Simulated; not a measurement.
# 1T-HfTe2 monolayer in a perpendicular field

What dipole does a perpendicular field induce in the 1T-HfTe2 monolayer? A positive field points along +c.

Program: an electronic-structure code. Level of theory: plane-wave DFT, PBE-D3(BJ), built-in PAW, in the first sound run; inputs show where later runs differ. Results are calculated unless marked as measured.

**1. The structure**

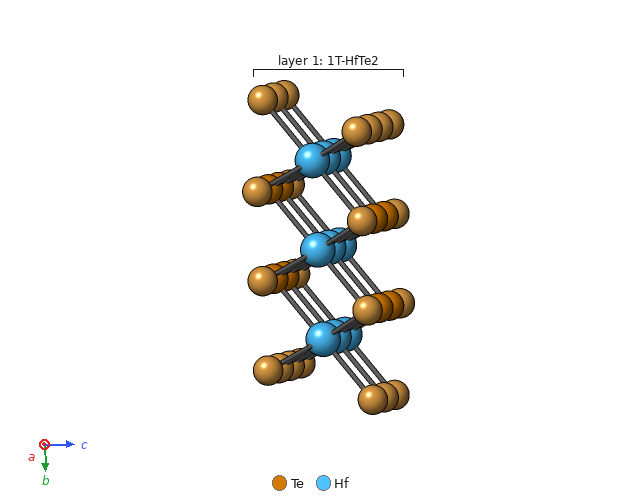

The cell as given, from the side, with the c axis across the page (tellurium orange, hafnium blue). 2×2×1 cells are drawn. Some periodic images of atoms are drawn too.

The cell holds 3 atoms: 2 Te and 1 Hf. Its edges and angles: a = 3.970 Å, b = 3.970 Å, c = 38.593 Å, α = 90.0°, β = 90.0°, γ = 120.0°. Vacuum lies along c.

**2. Relaxation**

The starting cell is a guess, so the in-plane lattice and the atoms are relaxed first, with the slab cut off from its images along the normal.

The input, input.yaml:

```yaml
crystal:
  lattice:
    - [3.97, 0.0, 0.0]
    - [-1.985, 3.438120853, 0.0]
    - [0.0, 0.0, 38.5931473298]
  atoms:
    - { symbol: Te, position: [0.6666666667, 0.3333333333, 0.4508572429] }
    - { symbol: Hf, position: [0.0, 0.0, 0.5] }
    - { symbol: Te, position: [0.3333333333, 0.6666666667, 0.5491427571] }
  periodic: [true, true, false]
kpoints:
  mp_grid: { grid: [12, 12, 1] }
hamiltonian:
  xc: pbe
  dispersion: d3bj
scf:
  occupations: { method: fermi_dirac, width: 0.05 }
  convergence: { dr2_threshold: 1.0e-09 }
relax:
  f_tol: 0.004
  max_steps: 90
  cell: {}
output:
  write_potential: true
  write_density: true
  volumetric_format: npy
```

Run with:

```
$ dft run input.yaml --threads 4 --pin off --max-ram 6144MiB --backend cpu --events-out ev --progress --plain --runs-dir out
```

Numbers of over 12 decimals in the logs are rounded to 6 here.

What it wrote:

```text
Warning: relax.cell: scf.convergence.dr2_threshold = 1e-9 eV is looser than the 1.57686496665e-10 eV advised for a relaxation that steers and ends on the stress (1e-10 eV for each atom of the cell: 3, times the square of relax.cell.stress_2d_tol = 0.05 N/m over 13.8 Å (the atoms' height at the walk's start and 5 Å past either face), 3.625e-2 GPa, over a crystal's default 0.05). What an SCF threshold leaves in a stress goes as its square root, and in the free energy as the threshold itself, and one threshold admits the most on a small cell: [figures from the program's tests cut] Set scf.convergence.dr2_threshold to 1.57686496665e-10 eV or tighter. [rest of the remark cut]
Engine: dft, x86_64-unknown-linux-gnu
Pseudopotentials: kind: paw
Pseudopotential: Te, paw, valence charge 16, recommended cutoff 420 eV (normal), Te.paw
Pseudopotential: Hf, paw, valence charge 26, recommended cutoff 420 eV (normal), Hf.paw
Functional definition: PBE
  parameter kappa = 0.804
  parameter beta = 0.066725
  exchange = pbe_x(kappa = kappa, mu = beta*pi^2/3)
  correlation = pbe_c(beta = beta)
Crystal: 3 atoms, lattice volume = 526.771 Å³
Basis set: ecut = 420 eV, 10413 PW (Γ), exchange–correlation on 54×54×540 points (8 copies of the dense FFT grid, shifted against one another)
Bands: 35, of which v1, the nominal top of the filled ones, is band 29 counted from 1 (28 counted from 0)
Symmetry: 12 space group operations
Space group: P-3m1 (ITA 164), of the structure as read, at distance tolerance 8.1e-5 Å
k-points: 19 of 144
Non-local potential: Te, projectors of the file, l = 0: 2, l = 1: 2, l = 2: 2, l = 3: 2
Non-local potential: Hf, projectors of the file, l = 0: 3, l = 1: 2, l = 2: 2, l = 3: 3
PAW form: soft (Blöchl's): semilocal exchange-correlation on the pseudo side does not see the compensation charge
PAW one-centre angular grid: Te, 590 points (default); XC on 64 Gauss nodes
PAW one-centre angular grid: Hf, 590 points (default); XC on 64 Gauss nodes
Initial density: superposition of atomic densities (neutral atoms: chi_scale 0, normalization atom), corrected by the library's trained network
Initial wavefunctions: pseudopotential atomic-orbital guess
Functional: x = pbe(κ = 0.804, μ = 0.219515), c = pbe(β = 0.066725)
SCF iter   1: F=—  HF=-29684.474457 eV  |F-HF|=—  |Δ(HF+E_count)|=         —  Δρ=8.02e-4  dr2=1.40e-2  ethr=1.77e-3  ⟨swp⟩=14.2  Hψ=3948  notcnv=0  defer=4
preconditioner: auto → LDOS  [insulator: Δε(μ)=0.117 eV  Ē_g=11.196 eV  σ=0.050 eV  W_gap=0.50  n_scr=52 (ndim 8)  ℏωp=8.9 eV  f_vac=0.798  D(μ)=0.87/eV (n_scr^D=6)  ε∞_Penn≈1.6  β→1.0]
SCF iter   2: F=—  HF=-29684.480093 eV  |F-HF|=—  |Δ(HF+E_count)|=   5.64e-3  Δρ=1.13e-3  dr2=4.75e-2  ethr=2.42e-5  ⟨swp⟩=3.9  Hψ=1802  notcnv=0  defer=16
SCF iter   3: F=—  HF=-29684.472845 eV  |F-HF|=—  |Δ(HF+E_count)|=   7.25e-3  Δρ=1.58e-4  dr2=4.20e-4  ethr=2.42e-5  ⟨swp⟩=3.0  Hψ=1409  notcnv=0  defer=16
SCF iter   4: F=—  HF=-29684.472790 eV  |F-HF|=—  |Δ(HF+E_count)|=   5.54e-5  Δρ=4.62e-5  dr2=1.97e-5  ethr=7.24e-7  ⟨swp⟩=3.8  Hψ=1388  notcnv=0  defer=16
SCF iter   5: F=—  HF=-29684.472797 eV  |F-HF|=—  |Δ(HF+E_count)|=   7.32e-6  Δρ=1.91e-5  dr2=2.58e-6  ethr=3.39e-8  ⟨swp⟩=3.0  Hψ=1485  notcnv=0  defer=16
SCF iter   6: F=—  HF=-29684.472814 eV  |F-HF|=—  |Δ(HF+E_count)|=   1.76e-5  Δρ=5.15e-6  dr2=2.90e-7  ethr=4.45e-9  ⟨swp⟩=2.5  Hψ=1267  notcnv=0  defer=16
SCF iter   7: F=—  HF=-29684.472815 eV  |F-HF|=—  |Δ(HF+E_count)|=   1.18e-7  Δρ=1.82e-6  dr2=3.11e-8  ethr=5.00e-10  ⟨swp⟩=2.8  Hψ=1541  notcnv=0  defer=16
SCF iter   8: F=-29684.472815 eV  HF=-29684.472815 eV  |F-HF|=1.70e-8  |Δ(HF+E_count)|=   1.17e-7  Δρ=3.33e-7  dr2=3.02e-10  ethr=1.72e-12  ⟨swp⟩=11.5  Hψ=5745  notcnv=0
SCF 1 converged in 8 iterations: F = -29684.472815 eV  dr2 = 3.02e-10
  greatest PAW one-centre occupation: 0.998 electrons in one spin orbital (limit 2), on the Hf atom at site 1 (counted from 0), in its partial waves of l = 3
relax step   1: F+E_penalty+E_count = -29684.47281473 eV  Δ(F+E_penalty+E_count) = +0.000e0 eV  max|allowed force component| = 1.095e0 eV/Å  Δτ_max = 0.0000 Å  P = -2.978 N/m  Ω = 526.771 Å³  fix = [c, alpha, beta]  reactions: c +0.000 N/m  (8 SCF iters, accepted)
Crystal: 3 atoms, lattice volume = 521.403 Å³
Basis set: ecut = 420 eV, 10329 PW (Γ), exchange–correlation on 54×54×540 points (8 copies of the dense FFT grid, shifted against one another)
Initial density: handed on by an earlier stage of this run
Initial wavefunctions: those handed on with the density
iter 1 solved again at ethr=4.35e-4 eV; its pass at ethr=3.10e-3 eV (dr2=2.52e-1 eV) is discarded
SCF iter   1: F=—  HF=-29684.617196 eV  |F-HF|=—  |Δ(HF+E_count)|=         —  Δρ=4.03e-3  dr2=2.55e-1  ethr=4.35e-4  ⟨swp⟩=2.2  Hψ=4492  notcnv=0
preconditioner: auto → LDOS  [metal: Δε(μ)=0.049 eV  Ē_g=11.503 eV  σ=0.050 eV  W_gap=0.23  n_scr=52 (ndim 8)  ℏωp=8.9 eV  f_vac=0.809  D(μ)=1.05/eV (n_scr^D=6)  β→1.0]
SCF iter   2: F=—  HF=-29684.612232 eV  |F-HF|=—  |Δ(HF+E_count)|=   4.96e-3  Δρ=2.78e-3  dr2=2.22e-1  ethr=4.35e-4  ⟨swp⟩=5.1  Hψ=1320  notcnv=0  defer=2
SCF iter   3: F=—  HF=-29684.577278 eV  |F-HF|=—  |Δ(HF+E_count)|=   3.50e-2  Δρ=6.24e-4  dr2=6.86e-3  ethr=3.83e-4  ⟨swp⟩=4.3  Hψ=1287  notcnv=0  defer=4
SCF iter   4: F=—  HF=-29684.575693 eV  |F-HF|=—  |Δ(HF+E_count)|=   1.59e-3  Δρ=1.43e-4  dr2=7.48e-5  ethr=1.18e-5  ⟨swp⟩=3.6  Hψ=1511  notcnv=0  defer=6
SCF iter   5: F=—  HF=-29684.575780 eV  |F-HF|=—  |Δ(HF+E_count)|=   8.69e-5  Δρ=5.17e-5  dr2=1.26e-5  ethr=1.29e-7  ⟨swp⟩=3.1  Hψ=1496  notcnv=0  defer=6
SCF iter   6: F=—  HF=-29684.575784 eV  |F-HF|=—  |Δ(HF+E_count)|=   3.82e-6  Δρ=1.87e-5  dr2=9.18e-7  ethr=2.17e-8  ⟨swp⟩=3.0  Hψ=1478  notcnv=0  defer=6
SCF iter   7: F=—  HF=-29684.575801 eV  |F-HF|=—  |Δ(HF+E_count)|=   1.77e-5  Δρ=5.99e-6  dr2=9.14e-8  ethr=1.58e-9  ⟨swp⟩=3.0  Hψ=1362  notcnv=0  defer=6
SCF iter   8: F=—  HF=-29684.575802 eV  |F-HF|=—  |Δ(HF+E_count)|=   6.62e-7  Δρ=1.28e-6  dr2=5.84e-9  ethr=1.58e-10  ⟨swp⟩=2.9  Hψ=1229  notcnv=0  defer=6
SCF iter   9: F=-29684.575802 eV  HF=-29684.575802 eV  |F-HF|=3.91e-9  |Δ(HF+E_count)|=   5.73e-8  Δρ=2.09e-7  dr2=1.20e-10  ethr=1.72e-12  ⟨swp⟩=12.1  Hψ=5052  notcnv=0
SCF 2 converged in 9 iterations: F = -29684.575802 eV  dr2 = 1.20e-10
  greatest PAW one-centre occupation: 0.998 electrons in one spin orbital (limit 2), on the Hf atom at site 1 (counted from 0), in its partial waves of l = 0
relax step   2: F+E_penalty+E_count = -29684.57580202 eV  Δ(F+E_penalty+E_count) = -1.030e-1 eV  max|allowed force component| = 7.060e-1 eV/Å  Δτ_max = 0.1986 Å  P = +1.133 N/m  Ω = 521.403 Å³  energy of the carried Pulay correction = +1.595e-4 eV  fix = [c, alpha, beta]  reactions: c +0.000 N/m  (9 SCF iters, accepted)
Crystal: 3 atoms, lattice volume = 518.813 Å³
Basis set: ecut = 420 eV, 10257 PW (Γ), exchange–correlation on 54×54×540 points (8 copies of the dense FFT grid, shifted against one another)
iter 1 solved again at ethr=7.74e-5 eV; its pass at ethr=3.10e-3 eV (dr2=4.49e-2 eV) is discarded
SCF iter   1: F=—  HF=-29684.634553 eV  |F-HF|=—  |Δ(HF+E_count)|=         —  Δρ=1.59e-3  dr2=3.28e-2  ethr=7.74e-5  ⟨swp⟩=2.7  Hψ=3807  notcnv=0
preconditioner: auto → LDOS  [metal: Δε(μ)=0.032 eV  Ē_g=11.357 eV  σ=0.050 eV  W_gap=0.16  n_scr=52 (ndim 8)  ℏωp=8.9 eV  f_vac=0.802  D(μ)=1.09/eV (n_scr^D=6)  β→1.0]
SCF iter   2: F=—  HF=-29684.633758 eV  |F-HF|=—  |Δ(HF+E_count)|=   7.96e-4  Δρ=9.76e-4  dr2=2.98e-2  ethr=5.66e-5  ⟨swp⟩=4.1  Hψ=1129  notcnv=0
SCF iter   3: F=—  HF=-29684.629986 eV  |F-HF|=—  |Δ(HF+E_count)|=   3.77e-3  Δρ=2.95e-4  dr2=1.54e-3  ethr=5.14e-5  ⟨swp⟩=3.3  Hψ=1097  notcnv=0
SCF iter   4: F=—  HF=-29684.629705 eV  |F-HF|=—  |Δ(HF+E_count)|=   2.81e-4  Δρ=7.91e-5  dr2=3.56e-5  ethr=2.66e-6  ⟨swp⟩=3.6  Hψ=1481  notcnv=0
SCF iter   5: F=—  HF=-29684.629741 eV  |F-HF|=—  |Δ(HF+E_count)|=   3.55e-5  Δρ=2.55e-5  dr2=3.76e-6  ethr=6.14e-8  ⟨swp⟩=3.1  Hψ=1392  notcnv=0
SCF iter   6: F=—  HF=-29684.629761 eV  |F-HF|=—  |Δ(HF+E_count)|=   2.01e-5  Δρ=1.20e-5  dr2=4.48e-7  ethr=6.49e-9  ⟨swp⟩=3.0  Hψ=1472  notcnv=0
SCF iter   7: F=—  HF=-29684.629763 eV  |F-HF|=—  |Δ(HF+E_count)|=   1.71e-6  Δρ=3.11e-6  dr2=3.33e-8  ethr=7.72e-10  ⟨swp⟩=2.9  Hψ=1433  notcnv=0
SCF iter   8: F=—  HF=-29684.629763 eV  |F-HF|=—  |Δ(HF+E_count)|=   2.06e-7  Δρ=7.16e-7  dr2=2.13e-9  ethr=5.75e-11  ⟨swp⟩=3.5  Hψ=1469  notcnv=0
SCF iter   9: F=-29684.629763 eV  HF=-29684.629763 eV  |F-HF|=1.80e-9  |Δ(HF+E_count)|=   2.26e-8  Δρ=1.13e-7  dr2=3.98e-11  ethr=1.72e-12  ⟨swp⟩=11.7  Hψ=4883  notcnv=0
SCF 3 converged in 9 iterations: F = -29684.629763 eV  dr2 = 3.98e-11
relax step   3: F+E_penalty+E_count = -29684.62976298 eV  Δ(F+E_penalty+E_count) = -5.396e-2 eV  max|allowed force component| = 4.913e-2 eV/Å  Δτ_max = 0.0854 Å  P = -0.519 N/m  Ω = 518.813 Å³  energy of the carried Pulay correction = +2.370e-4 eV  fix = [c, alpha, beta]  reactions: c -0.000 N/m  (9 SCF iters, accepted)
[...]
relax step   4: F+E_penalty+E_count = -29684.63224897 eV  Δ(F+E_penalty+E_count) = -2.486e-3 eV  max|allowed force component| = 9.975e-3 eV/Å  Δτ_max = 0.0031 Å  P = -0.255 N/m  Ω = 514.753 Å³  energy of the carried Pulay correction = +3.593e-4 eV  fix = [c, alpha, beta]  reactions: c -0.000 N/m  (8 SCF iters, accepted)
[...]
relax step   5: F+E_penalty+E_count = -29684.63335182 eV  Δ(F+E_penalty+E_count) = -1.103e-3 eV  max|allowed force component| = 2.007e-3 eV/Å  Δτ_max = 0.0080 Å  P = +0.018 N/m  Ω = 509.593 Å³  energy of the carried Pulay correction = +5.161e-4 eV  fix = [c, alpha, beta]  reactions: c +0.000 N/m  (8 SCF iters, accepted)
Initial wavefunctions: pseudopotential atomic-orbital guess (no wavefunctions were taken with the density)
iter 1 solved again at ethr=1.80e-7 eV; its pass at ethr=3.10e-3 eV (dr2=1.05e-4 eV) is discarded
SCF iter   1: F=—  HF=-29684.632760 eV  |F-HF|=—  |Δ(HF+E_count)|=         —  Δρ=1.39e-5  dr2=1.38e-7  ethr=1.80e-7  ⟨swp⟩=6.8  Hψ=6760  notcnv=0
preconditioner: auto → LDOS  [metal: Δε(μ)=0.101 eV  Ē_g=11.386 eV  σ=0.050 eV  W_gap=0.45  n_scr=52 (ndim 8)  ℏωp=9.0 eV  f_vac=0.802  D(μ)=0.94/eV (n_scr^D=6)  β→1.0]
SCF iter   2: F=—  HF=-29684.632803 eV  |F-HF|=—  |Δ(HF+E_count)|=   4.26e-5  Δρ=1.21e-5  dr2=6.31e-7  ethr=2.38e-10  ⟨swp⟩=4.9  Hψ=2198  notcnv=0
SCF iter   3: F=—  HF=-29684.632801 eV  |F-HF|=—  |Δ(HF+E_count)|=   1.16e-6  Δρ=3.89e-6  dr2=1.37e-7  ethr=2.38e-10  ⟨swp⟩=3.4  Hψ=1543  notcnv=0
SCF iter   4: F=—  HF=-29684.632801 eV  |F-HF|=—  |Δ(HF+E_count)|=   6.17e-9  Δρ=6.82e-7  dr2=7.98e-9  ethr=2.36e-10  ⟨swp⟩=2.9  Hψ=1450  notcnv=0
SCF iter   5: F=-29684.632801 eV  HF=-29684.632801 eV  |F-HF|=1.59e-9  |Δ(HF+E_count)|=  9.53e-10  Δρ=1.69e-7  dr2=1.54e-10  ethr=1.72e-12  ⟨swp⟩=14.1  Hψ=6250  notcnv=0
SCF 6 converged in 5 iterations: F = -29684.632801 eV  dr2 = 1.54e-10
relax step   6: F+E_penalty+E_count = -29684.63280142 eV  Δ(F+E_penalty+E_count) = +5.504e-4 eV  max|allowed force component| = 2.136e-3 eV/Å  Δτ_max = 0.0000 Å  P = +0.019 N/m  Ω = 509.593 Å³  fix = [c, alpha, beta]  reactions: c +0.000 N/m  stress off target by 1.86e-2 N/m on what of the cell is left free  SCF on the basis re-selected at this cell (its energy is not comparable with the rows above)  (5 SCF iters)
basis re-selected at this cell: Δ(F+E_penalty+E_count) = +5.504e-4 eV, ΔP = +0.001 N/m vs the last step (what re-selecting the basis moved, of the pressure what is left beyond the Pulay correction that the steps carried, after the strain that the cell walked since its last selection, with what the two solves' SCF thresholds leave and, on support functions, any second-order correction that the steps lacked; it is no m [...]
SCF converged after 5 iterations
Free energy (F): -29684.632801 eV
Harris-Foulkes:  -29684.632801 eV  (|F-HF|=1.59e-9)
Internal energy: -29684.625467 eV  (E = F + TS)
E sigma→0 (E₀):  -29684.629134 eV
Entropy (-TS):   -0.007335 eV (-2.445 meV/atom)
Fermi energy:    -4.687092 eV
--- Per-component energies (eV) ---
  E_band       = -1567.535044
  E_kinetic    = 782.040231
  E_local      = -193201.346812  (includes V_loc(G=0)·N_el)
  E_nonlocal   = -1864.450182
  E_hartree    = 96262.376739
  E_xc         = -547.815628
  E_vxc        = -473.424134  (∫ρ·V_xc dr)
  E_paw        = -16251.669465  (= ΣΔE_a)
  E_vpaw       = 664.895291  (= ΣTr[D̂ρ^β])
  E_aug_tail   = -0.000393  (compensation charges beyond the density's cutoff)
  E_ewald      = 85137.152258
  E_disp       = -0.912213  (pairwise vdW)
  E_smearing   = -0.007335  (= −TS)
  E_closure    = -0.000000  (closes the sum)
  Σ components = -29684.632801   (vs F -29684.632801, Δ=0.00e0)
--- Forces (eV/Å), atoms counted from 1 ---
  atom   1  Te    -0.00000000     0.00000000    -0.00213613
  atom   2  Hf     0.00000000     0.00000000     0.00000000
  atom   3  Te     0.00000000    -0.00000000     0.00213613
  max |Σ_I F_I| component: 1.16e-18 eV/Å
--- 2D stress c σ (N/m, compression-positive) ---
        0.018582      -0.000000       0.000000
        0.000000       0.018582       0.000000
        0.000000       0.000000       0.000000
  P = ½ c Tr σ = 0.0186 N/m
--- Band table (eV; the first three rows and the last of 19) ---
  k-point 0: bands = [... 25 lower, -6.6263, -6.2433, -4.2094, -4.2094, -3.7560, -3.6969, -3.6969, -0.8720, ... 2 higher]
  k-point 1: bands = [... 25 lower, -6.6051, -5.9675, -5.0449, -4.6145, -3.7921, -3.2959, -3.2926, -1.0000, ... 2 higher]
  k-point 2: bands = [... 25 lower, -6.5669, -6.2696, -5.7713, -5.1108, -3.9964, -2.9388, -2.8269, -1.4446, ... 2 higher]
  k-point 18: bands = [... 25 lower, -8.3862, -7.2860, -6.9306, -6.9306, -3.0008, -2.6067, -2.6067, -0.7840, ... 2 higher]
  the weakly bound empty levels are not read free of the cell's end (no_gap_told)
--- Relaxed structure (5 steps of the walk, 5 accepted, 1 SCFs on fresh bases) ---
  F+E_penalty+E_count = -29684.63280142 eV   max|allowed force component| = 2.136e-3 eV/Å   (the final SCF, on the basis selected at the relaxed cell)
  cell:  # Å, volume = 509.5933 Å³
    - [3.904734, 0.0, 0]
    - [-1.952367, 3.381599, 0]
    - [0, 0, 38.5931473298]
  atoms:
    - { symbol: Te, position: [0.666667, 0.333333, 0.453503] }
    - { symbol: Hf, position: [0, 0, 0.5] }
    - { symbol: Te, position: [0.333333, 0.666667, 0.546497] }
```

The job ended after 20 s (4 threads of Intel Xeon Platinum 8559C (Emerald Rapids), shared host; peak memory 1.1 GiB).

Relaxation path:

| step | energy less that of the first step (eV) | largest force component (eV/Å) | volume (Å³) |
| --- | --- | --- | --- |
| 1 | 0.0000 | 1.0946 | 526.77 |
| 2 | -0.1030 | 0.7060 | 521.40 |
| 3 | -0.1569 | 0.0491 | 518.81 |
| 4 | -0.1594 | 0.0100 | 514.75 |
| 5 | -0.1605 | 0.0020 | 509.59 |
| 6* | -0.1600 | 0.0021 | 509.59 |

Relaxation steps marked * repeat the geometry before them on a plane-wave basis chosen anew for their cell, so energy and pressure can jump there.

Forces are held to the 12 operations that the run works with; a distortion that breaks them can't arise in this run.

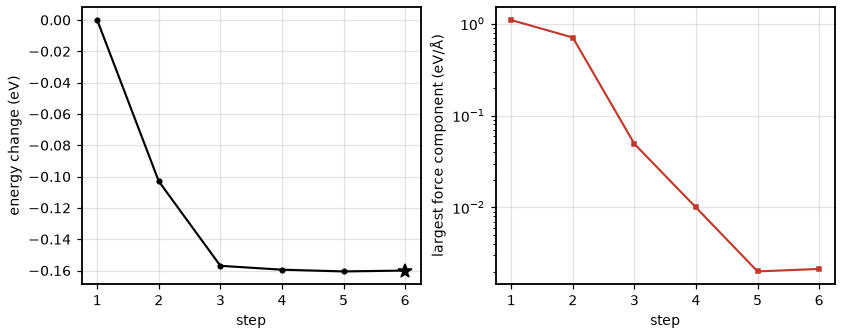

Energy and largest force along the relaxation. Stars mark steps on a basis chosen anew.

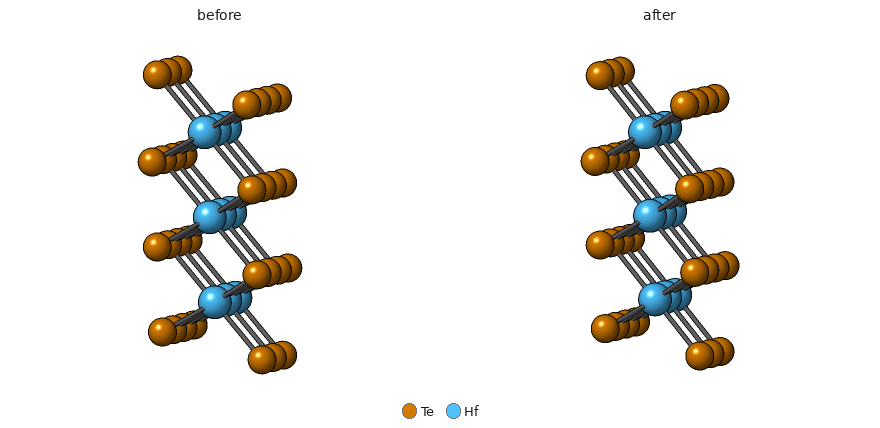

Before and after, at one scale.

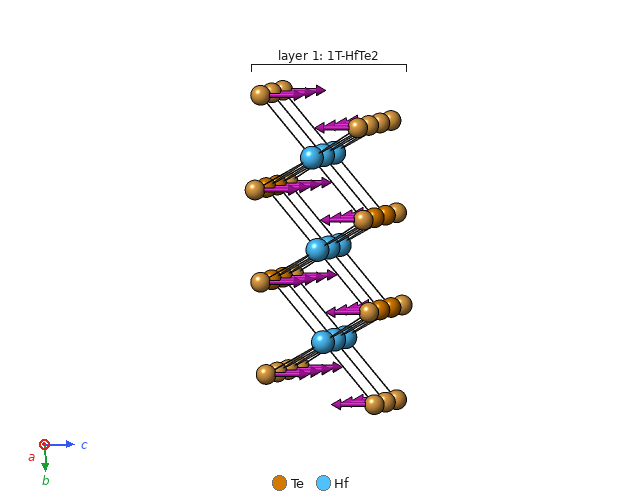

Displacements in the relaxation, exaggerated, measured against the changing cell; the longest in the cell stands for 0.10 Å. 2×2×1 cells are drawn. Some periodic images of atoms are drawn too.

| cell as run | before | after | change |
| --- | --- | --- | --- |
| a (Å) | 3.970 | 3.905 | -1.6 % |
| b (Å) | 3.970 | 3.905 | -1.6 % |

The atoms that moved most (Å, along periodic axes as changes of fractional coordinates times the final cell, across vacuum about the mean position):

| atom | dx | dy | dz | length |
| --- | --- | --- | --- | --- |
| Te1 | 0.000 | 0.000 | 0.102 | 0.102 |
| Te3 | 0.000 | 0.000 | -0.102 | 0.102 |

The relaxed structure:

```cif
data_structure
_symmetry_space_group_name_H-M 'P 1'
_symmetry_Int_Tables_number 1
_cell_length_a 3.9047
_cell_length_b 3.9047
_cell_length_c 38.5931
_cell_angle_alpha 90.000
_cell_angle_beta 90.000
_cell_angle_gamma 120.000
_cell_volume 509.59
loop_
_atom_site_label
_atom_site_type_symbol
_atom_site_fract_x
_atom_site_fract_y
_atom_site_fract_z
_atom_site_occupancy
Te1 Te 0.66667 0.33333 0.45350 1
Hf2 Hf 0.00000 0.00000 0.50000 1
Te3 Te 0.33333 0.66667 0.54650 1
```

Numbers from this step:

- energy at zero smearing: -29684.6291 eV

The lattice constant a goes from 3.970 to 3.905 Å.

(Part 1 of 4 ends here.)

[Logs are printed without paths, hosts, clocks, repeated set-up lines and the standing remarks that a program may print on its own settings, such as how far it seeks lower states.]

[Hosts, paths, dates, database ids (printed as entryN), source tags and the programs' standing remarks are cut or masked in the printed files.]

[Maps of the electrostatic potential energy from the program leave out the sawtooth potential of an applied field or a dipole correction, so their vacuum need not be flat; planar profiles and work functions include it.]
